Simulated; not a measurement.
# Lattice dynamics of GeF2 (model cell, started as fluorite), part 2 of 3

Wanted: phonon frequencies of GeF2 (model cell, started as fluorite) and what follows from them.

DFT PBEsol, scalar-relativistic, plane waves, PAW.

So far. Step 4 (Tight relaxation): The forces vanish by symmetry and the pressure is 0.001 GPa, within the tolerances set. The cell now holds 13.51 Å³/atom. The relaxed cell has a = 5.453 Å (conventional setting).

The structure was built from a prototype and need not be the compound's stable phase.

**5. Linear response at the zone centre**

The zone centre comes first: it holds the modes that light can see, as far as symmetry allows. The response to a homogeneous field gives the Born charges and the dielectric tensor, and its change with displacement the Raman tensors.

Contents of input.yaml:

```yaml
crystal:
  lattice:
    - [0.0, 2.7266772251, 2.7266772251]
    - [2.7266772251, 0.0, 2.7266772251]
    - [2.7266772251, 2.7266772251, 0.0]
  atoms:
    - { symbol: Ge, position: [0.0, 0.0, 0.0] }
    - { symbol: F, position: [0.25, 0.25, 0.25] }
    - { symbol: F, position: [0.75, 0.75, 0.75] }
kpoints:
  mp_grid: { grid: [8, 8, 8] }
hamiltonian:
  xc: pbesol
scf:
  occupations: { method: fixed }
output:
  eigenvalues: true
phonons:
  method: dfpt
  dielectric: true
  rigid_motions: translations
  raman: true
```

On the command line:

```console
> dft run input.yaml --threads 4 --pin off --max-ram 7168MiB --backend cpu --events-out ev --progress --plain --runs-dir out
```

Numbers of over 12 decimals in the logs are rounded to 6 here.

Output:

```text
[...]
Crystal: 3 atoms, lattice volume = 40.544 Å³
Basis set: ecut = 420 eV, 821 PW (Γ), exchange–correlation on 54×54×54 points (8 copies of the dense FFT grid, shifted against one another)
Bands: 18, of which v1, the nominal top of the filled ones, is band 14 counted from 1 (13 counted from 0)
Symmetry: 48 space group operations
k-points: 95 of 512 (irreducible under 4 space group operations, time reversal used)
[...]
SCF iter   1: F=—  HF=-5854.497138 eV  |F-HF|=—  |Δ(HF+E_count)|=         —  Δρ=1.39e-2  dr2=4.95e-2  ethr=1.77e-3  ⟨swp⟩=3.9  Hψ=6932  notcnv=0  defer=136
[...]
SCF iter   8: F=-5854.483777 eV  HF=-5854.483777 eV  |F-HF|=9.09e-13  |Δ(HF+E_count)|=  3.27e-11  Δρ=8.96e-8  dr2=1.60e-12  ethr=1.00e-12  ⟨swp⟩=7.4  Hψ=9040  notcnv=0
SCF 1 converged in 8 iterations: F = -5854.483777 eV  dr2 = 1.60e-12
[...]
DFPT response loops at Γ: preconditioner auto → none (the input reference at scf.mixing.eps_inf says where Resta's filter doesn't serve); β = 0.50; Broyden in place of MSR1
── the response to a field inside a basis, on 8×8×8 k-points: an SCF that follows is theirs, and a resumed run solves both again ──
Bands: 15, of which v1, the nominal top of the filled ones, is band 14 counted from 1 (13 counted from 0)
k-points: 60 of 512 (irreducible under 12 space group operations)
[...]
Eigensolver: Dense (60 Hₖ)
SCF iter   1: F=—  HF=-5854.483544 eV  |F-HF|=—  |Δ(HF+E_count)|=         —  Δρ=7.01e-4  dr2=3.30e-5  ethr=1.00e-1
[...]
SCF iter   6: F=-5854.483547 eV  HF=-5854.483547 eV  |F-HF|=3.64e-11  |Δ(HF+E_count)|=   1.26e-9  Δρ=4.03e-7  dr2=4.35e-11  ethr=1.34e-11
SCF 1 converged in 6 iterations: F = -5854.483547 eV  dr2 = 4.35e-11
[...]
SCF converged after 8 iterations
Free energy (F): -5854.483777 eV
[...]
Internal energy: -5854.483777 eV  (E = F + TS)
E sigma→0 (E₀):  -5854.483777 eV
Fermi energy:    4.910903 eV
[...]
--- Band table (eV; the first three rows and the last of 95) ---
  k-point 0: bands = [... 10 lower, 1.1081, 2.1895, 2.1895, 2.1895, 10.3325, 10.3325, 10.3325, 16.0928]
  k-point 1: bands = [... 10 lower, 1.1041, 2.1215, 2.1215, 2.8652, 10.0713, 10.4917, 10.4917, 16.7800]
  k-point 2: bands = [... 10 lower, 1.1060, 1.9483, 1.9483, 3.8885, 9.7442, 10.8869, 10.8869, 17.8994]
  k-point 94: bands = [... 10 lower, 1.1266, 2.7500, 2.7744, 4.8833, 10.3942, 10.3942, 12.0363, 14.3374]
--- Phonons (Γ-DFPT): 2 representative perturbations + reference, on 95 of 512 k-points (Σ response iterations 7) ---
  k mesh reduced under 4 symmetry operations, with k and −k counted as one. Each operation leaves every solved perturbation unchanged. A smaller set is not considered because the run solves the response to a homogeneous field
  ASR residual: 1.884e-5 → 0.000e0 eV/Å²; symmetrization residual: 7.214e-7 eV/Å²
  ASR residual per site (eV/Å²): 1.88e-5 8.80e-6 8.80e-6
  Γ frequencies (cm⁻¹): -112.55 -112.55 -112.55 0.00 0.00 0.00 260.59 260.59 260.59
  ε∞ (high-frequency dielectric tensor):
        3.895400    -0.000000    -0.000000
        0.000000     3.895400     0.000000
        0.000000    -0.000000     3.895400
  softest optical mode at Γ: -112.55 cm⁻¹; the repairs (sum rule, projections) moved no ω² at Γ by more than (0.47 cm⁻¹)²
  Born effective charges Z* (e; rows j = field, columns β = displacement):
    site 0:
         3.51230    0.00000    0.00000
        -0.00000    3.51230    0.00000
         0.00000    0.00000    3.51230
    site 1:
        -1.75615   -0.00000   -0.00000
         0.00000   -1.75615   -0.00000
         0.00000   -0.00000   -1.75615
    site 2:
        -1.75615   -0.00000   -0.00000
         0.00000   -1.75615   -0.00000
         0.00000   -0.00000   -1.75615
  Z* charge neutrality: 2.088e-5 e pre-enforcement
  k-mesh period / interband length: 30.8 Å / 1.19 Å = 25.87 at k = (0.0000, -0.5000, -0.5000), direct gap 4.046 eV — 14 or more, which is no proof of convergence
  Raman tensors (in the event stream and the table raman_tensors.tsv): an entry may err by 2.1e-2 Å², one of the second-order susceptibility by 1.8e-19 pm/V (basis, points and sum rule); their sum over the sites missed zero by 6.661e-16 Å² ahead of its enforcement
  optical modes at Γ without the LO–TO term, one row a degenerate level:
      ω (cm⁻¹)  modes    IR ((D/Å)²/amu)  static Raman (Å⁴/amu)  depolarisation
       -112.55      3            34.2265                 0.0000               —
        260.59      3             0.0000                18.5506           0.750
  optical modes at Γ + LO–TO along q̂ = [1.0000, 0.0000, 0.0000]:
      ω (cm⁻¹)  modes    IR ((D/Å)²/amu)  static Raman (Å⁴/amu)  depolarisation
       -112.55      2            22.8177                 0.0000               —
        260.59      3             0.0000                18.5506           0.750
        376.03      1            11.4088                 0.0000               —
  optical modes at Γ + LO–TO along q̂ = [0.0000, 1.0000, 0.0000]:
      ω (cm⁻¹)  modes    IR ((D/Å)²/amu)  static Raman (Å⁴/amu)  depolarisation
       -112.55      2            22.8177                 0.0000               —
        260.59      3             0.0000                18.5506           0.750
        376.03      1            11.4088                 0.0000               —
  optical modes at Γ + LO–TO along q̂ = [0.0000, 0.0000, 1.0000]:
      ω (cm⁻¹)  modes    IR ((D/Å)²/amu)  static Raman (Å⁴/amu)  depolarisation
       -112.55      2            22.8177                 0.0000               —
        260.59      3             0.0000                18.5506           0.750
        376.03      1            11.4088                 0.0000               —
```

Wall time 96 s (4 threads of Arm Neoverse V1, shared host); peak memory 0.99 GiB; 6.2 min of CPU time.

This step gave:

```
sum-rule residual before enforcement                    : 1.88e-5 eV/Å²
miss of the charge sum rule                             : 2.09e-5 e
point group                                             : m-3m
highest optical mode at the zone centre (no LO-TO term) : 260.6 cm⁻¹
lowest optical zone-centre mode                         : -112.5 cm⁻¹
mean high-frequency dielectric constant                 : 3.895
largest Born charge (third of the trace)                : 3.512 e
top of the zone-centre spectrum with the field          : 376.0 cm⁻¹
```

Without the LO-TO term. Patterns of degenerate modes are one choice out of their space. The modes at Γ (shares of kinetic energy by element, %) (negative means imaginary):

| mode | frequency (cm⁻¹) | symmetry | Ge % | F % |
| --- | --- | --- | --- | --- |
| 1 | -112.5 | T1u | 34 | 66 |
| 2 | -112.5 | T1u | 34 | 66 |
| 3 | -112.5 | T1u | 34 | 66 |
| 4 | 0.0 | acoustic | 66 | 34 |
| 5 | 0.0 | acoustic | 66 | 34 |
| 6 | 0.0 | acoustic | 66 | 34 |
| 7 | 260.6 | T2g | 0 | 100 |
| 8 | 260.6 | T2g | 0 | 100 |
| 9 | 260.6 | T2g | 0 | 100 |

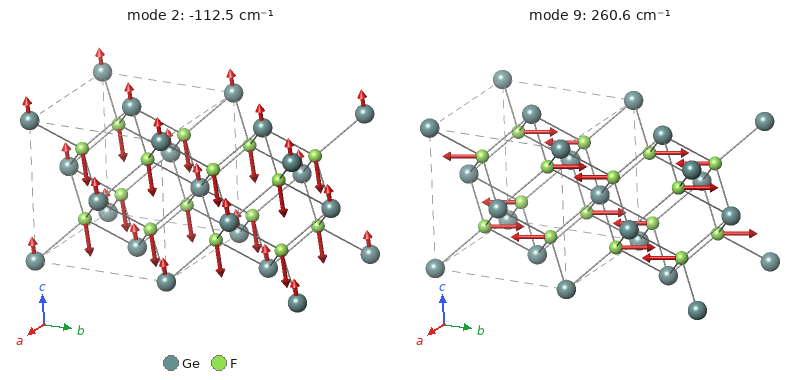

Displacement patterns of modes 2 and 9 at Γ; arrows are exaggerated. 1×2×1 conventional cells are drawn. Some periodic images of atoms are drawn too.

Optical modes at the zone centre, without and with the macroscopic field of the longitudinal modes; each column is sorted by frequency, so a row need not hold one and the same mode. Modes with and without the field, by row:

```csv
rank among optical modes,no field (cm⁻¹),"q along (1, 0, 0) (cm⁻¹)"
1,-112.5,-112.5
2,-112.5,-112.5
3,-112.5,260.6
4,260.6,260.6
5,260.6,260.6
6,260.6,376
```

Born charge (rows field, columns displacement) (e), principal values of the symmetric part by kind of site:

```
atom  atoms with these values    low  middle   high   mean
 Ge1                        1   3.51    3.51   3.51   3.51
  F2                        2  -1.76   -1.76  -1.76  -1.76
```

In full for Ge1:

```
3.51 0.00 0.00
0.00 3.51 0.00
0.00 0.00 3.51
```

High-frequency dielectric tensor:

```
3.90 0.00 0.00
0.00 3.90 0.00
0.00 0.00 3.90
```

Activity x (w_L - w)^4 (n + 1)/w, 532 nm, 300 K; imaginary modes are left out; modes without the macroscopic field alone. Raman lines, with heights relative to the strongest:

| position (cm⁻¹) | label | relative intensity |
| --- | --- | --- |
| 261 | T2g | 100 |

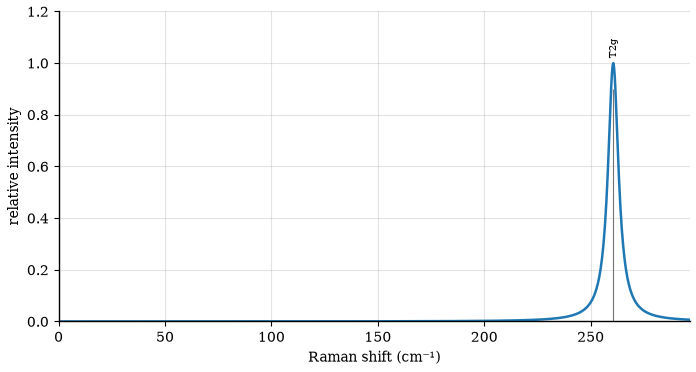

The Raman spectrum, broadened with Lorentzians of width 6 cm⁻¹; bars mark the lines.

Before it was imposed, the acoustic sum rule was missed by 1.9e-5 eV/Å² and the charge sum rule by 2.1e-5 e. Small misses are needed for a sound result but don't prove that mesh and cutoff are converged. The lowest optical mode is imaginary, 112.5i cm⁻¹, so the energy falls along it.

**6. Phonons on a q mesh**

Stability and thermal properties need the whole zone. Linear response on a 4×4×4 q mesh gives force constants as far as a supercell of that size would, and the tensors from the zone-centre run are typed in so that the long-range dipole term is interpolated apart.

input.yaml, the sections that differ from step 5:

```yaml
phonons:
  method: dfpt
  qmesh: [4, 4, 4]
  temperatures: { t_max: 1000, t_step: 50 }
  qpath:
    path:
      - [[0.0, 0.0, 0.0], [0.5, 0.0, 0.5], [0.625, 0.25, 0.625]]
      - [[0.375, 0.375, 0.75], [0.0, 0.0, 0.0], [0.5, 0.5, 0.5], [0.5, 0.25, 0.75], [0.5, 0.0, 0.5]]
    npoints: 10
  non_analytic_term:
    high_frequency_dielectric_tensor: [[3.8954, 0.0, 0.0], [0.0, 3.8954, 0.0], [0.0, 0.0, 3.8954]]
    born_effective_charges:
      - { species: Ge, tensor: [[3.5123, 0.0, 0.0], [0.0, 3.5123, 0.0], [0.0, 0.0, 3.5123]] }
      - { species: F, tensor: [[-1.7561, 0.0, 0.0], [0.0, -1.7561, 0.0], [0.0, 0.0, -1.7561]] }
      - { species: F, tensor: [[-1.7561, 0.0, 0.0], [0.0, -1.7561, 0.0], [0.0, 0.0, -1.7561]] }
    source: "zone-centre run at this cell"
# crystal, kpoints, hamiltonian, scf, output: as in step 5
```

Output:

```text
Warning: phonons: the dynamical matrix that this run interpolates holds no multipole term above the dipole-dipole one, and a site of this crystal is no centre of inversion, so its interpolated transverse optical and acoustic branches and sound speeds can stay off near Gamma, and the density of states and the thermodynamics with them. What a run solves at a wave vector of phonons.qpoints, Gamma apart, where the deck admits one, is free of this, and under fd what a larger phonons.supercell samples
[...]
Crystal: 3 atoms, lattice volume = 40.544 Å³
Basis set: ecut = 420 eV, 821 PW (Γ), exchange–correlation on 54×54×54 points (8 copies of the dense FFT grid, shifted against one another)
Bands: 18, of which v1, the nominal top of the filled ones, is band 14 counted from 1 (13 counted from 0)
Symmetry: 48 space group operations
k-points: 29 of 512
[...]
SCF iter   1: F=—  HF=-5854.497155 eV  |F-HF|=—  |Δ(HF+E_count)|=         —  Δρ=1.39e-2  dr2=4.97e-2  ethr=1.77e-3  ⟨swp⟩=3.9  Hψ=2104  notcnv=0  defer=38
[...]
SCF iter   8: F=-5854.483777 eV  HF=-5854.483777 eV  |F-HF|=1.82e-12  |Δ(HF+E_count)|=  1.82e-12  Δρ=1.00e-7  dr2=1.90e-12  ethr=1.00e-12  ⟨swp⟩=5.7  Hψ=2992  notcnv=0
SCF 1 converged in 8 iterations: F = -5854.483777 eV  dr2 = 1.90e-12
[...]
NSCF: frozen V_eff on 29 k-points
[...]
DFPT response loops at q = (0, 0, 0) (fractional): preconditioner auto → none (the input reference at scf.mixing.eps_inf says where Resta's filter doesn't serve); β = 0.50; Broyden in place of MSR1
[...]
SCF converged after 8 iterations
Free energy (F): -5854.483777 eV
[...]
Internal energy: -5854.483777 eV  (E = F + TS)
E sigma→0 (E₀):  -5854.483777 eV
Fermi energy:    4.910903 eV
[...]
--- Band table (eV; the first three rows and the last of 29) ---
  k-point 0: bands = [... 10 lower, 1.1081, 2.1895, 2.1895, 2.1895, 10.3325, 10.3325, 10.3325, 16.0928]
  k-point 1: bands = [... 10 lower, 1.1041, 2.1215, 2.1215, 2.8652, 10.0713, 10.4917, 10.4917, 16.7800]
  k-point 2: bands = [... 10 lower, 1.1060, 1.9483, 1.9483, 3.8885, 9.7442, 10.8869, 10.8869, 17.8994]
  k-point 28: bands = [... 10 lower, 1.1266, 2.7500, 2.7744, 4.8833, 10.3942, 10.3942, 12.0363, 14.3374]
--- Phonons (Γ-DFPT): 2 representative perturbations + reference (Σ response iterations 7) ---
  ASR residual: 2.097e-5 → 0.000e0 eV/Å²; symmetrization residual: 1.530e-7 eV/Å²
  ASR residual per site (eV/Å²): 2.10e-5 6.13e-6 6.13e-6
  Γ frequencies (cm⁻¹): -112.55 -112.55 -112.55 0.00 0.00 0.00 260.59 260.59 260.59
--- Phonons (arbitrary-q DFPT): 8 irreducible q on the 4×4×4 mesh ---
  q = [0.0000, 0.0000, 0.0000] (star 1, of the zone-centre solve; hermiticity 1.15e-7, symmetrization 1.52e-12): -112.55 -112.55 -112.55 -0.00 0.00 0.00 260.59 260.59 260.59
  q = [0.0000, 0.0000, 0.2500] (star 8, 2 solved perturbations on 288 of 512 k-point pairs; hermiticity 7.99e-7, symmetrization 1.26e-12): -115.38 -115.38 74.21 74.21 115.44 216.18 240.91 240.91 353.15
[...]
q = [0.0000, 0.2500, 0.2500] (star 6, 4 solved perturbations in 528 linear systems a pass and spin channel, the states on 164 of 512 k-point pairs; hermiticity 1.22e-6, symmetrization 4.42e-13): -130.44 -130.44 56.51 56.51 160.22 193.30 229.41 229.41 370.36
[...]
sum rule: each row above includes the acoustic sum rule's correction from the zone centre's row sums; it moved no ω² by more than (0.30 cm⁻¹)²
  mesh force constants: q→R imaginary residual 6.62e-18; ASR residual 2.097e-5 → 0.000e0 eV/Å²; symmetrization residual 3.553e-15 eV/Å²
  interpolated dispersion: 63 rows × 9 modes
  density of states and harmonic sums: on the 20×20×20 q-mesh, interpolated from the force constants of a 4×4×4 supercell (with the dipole–dipole term of supplied tensors)
  largest difference from the sums on the solved wave vectors: F 9.20e-3 eV, S 1.24e-5 and C_V 4.29e-6 eV/K
  zero-point energy: 0.077845 eV/cell   skipped modes (ω ≤ 0): 517, of them read as no rigid motion or as one in doubt: 514 (2.005e0 modes/cell left out, lowest -143.42 cm⁻¹)   left out of the sums: 2.23e-1 of the cell's modes: C_V's classical limit lies that fraction below 3 k_B per atom; for a crystal, a wire or a layer, F and S can be off by more, and a phonons.interpolated_qmesh denser along its periods is the remedy for the sampling
```

It took 1.8 min on 4 threads; peak memory 1.2 GiB; 6.9 min of CPU time.

This step gave:

```yaml
sum_rule_residual_before_enforcement: 2.10e-5 eV/Å²
lowest_frequency_on_the_path: -143.4 cm⁻¹
highest_frequency_on_the_path_or_at_a_solved_wavevector: 376 cm⁻¹
lowest_mode_on_the_q_mesh_acoustic_modes_at_gamma_apart: -131.9 cm⁻¹
```

Frequencies (cm⁻¹) solved at each irreducible wavevector; negative means imaginary. Frequencies by wavevector, by row:

| q in reciprocal lattice units | star | mode 1 | mode 2 | mode 3 | mode 4 | mode 5 | mode 6 | mode 7 | mode 8 | mode 9 |
| --- | --- | --- | --- | --- | --- | --- | --- | --- | --- | --- |
| 0 0 0 | 1 | -112.5 | -112.5 | -112.5 | 0 | 0 | 0 | 260.6 | 260.6 | 260.6 |
| 0 0 0.25 | 8 | -115.4 | -115.4 | 74.2 | 74.2 | 115.4 | 216.2 | 240.9 | 240.9 | 353.1 |
| 0 0 -0.5 | 4 | -124.5 | -124.5 | 47.8 | 116.8 | 116.8 | 216.2 | 216.2 | 237.3 | 312.2 |
| 0 0.25 0.25 | 6 | -130.4 | -130.4 | 56.5 | 56.5 | 160.2 | 193.3 | 229.4 | 229.4 | 370.4 |
| 0 0.25 -0.5 | 24 | -126.8 | -111.7 | 62.6 | 112.4 | 127.1 | 182.6 | 193.6 | 217.7 | 346.3 |
| 0 0.25 -0.25 | 12 | -131.9 | -113.3 | 86.3 | 130.7 | 138.6 | 175.2 | 202.6 | 226.9 | 341.9 |
| 0 -0.5 -0.5 | 3 | -126.9 | -126.9 | 24.6 | 91.5 | 91.5 | 176.2 | 176.2 | 230 | 359.5 |
| 0.25 -0.5 -0.25 | 6 | -118.5 | 66.6 | 69.6 | 72.2 | 72.2 | 185.1 | 185.1 | 193.5 | 348.9 |

Interpolated from a 4×4×4 q mesh, with the LO-TO term (at Γ the limit along the path; where Γ stands inside the path, tables give the limit on arrival). The phonon branches at the labelled points (cm⁻¹):

```
    point  branch 1  branch 2  branch 3  branch 4  branch 5  branch 6  branch 7  branch 8  branch 9
        Γ      -113      -113         0         0         0       261       261       261       376
        X      -127      -127        25        92        92       176       176       230       360
        U      -120       -68       -41        70       140       160       198       202       352
jump to K      -120       -68       -41        70       140       160       198       202       352
        Γ      -113      -113         0         0         0       261       261       261       376
        L      -124      -124        48       117       117       216       216       237       312
        W      -118        67        70        72        72       185       185       194       349
        X      -127      -127        25        92        92       176       176       230       360
```

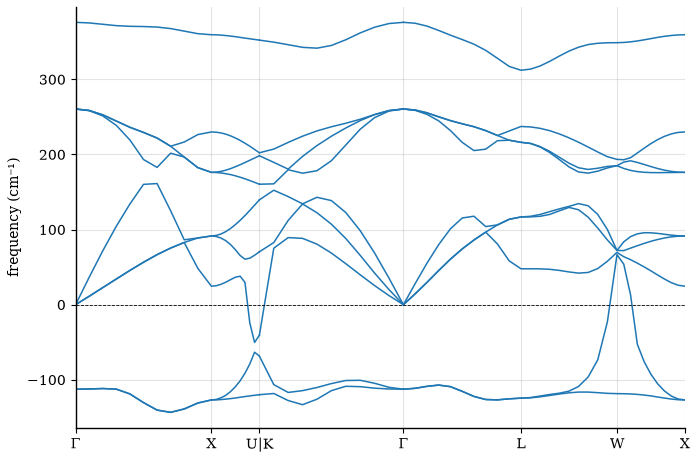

Phonon branches along the path.

(Continued in part 3 of 3.)

[Logs are printed without paths, hosts, clocks, repeated set-up lines and the standing remarks that a program may print on its own settings, such as how far it seeks lower states.]

[Hosts, paths, dates, database ids (printed as entryN), source tags and the programs' standing remarks are cut or masked in the printed files.]
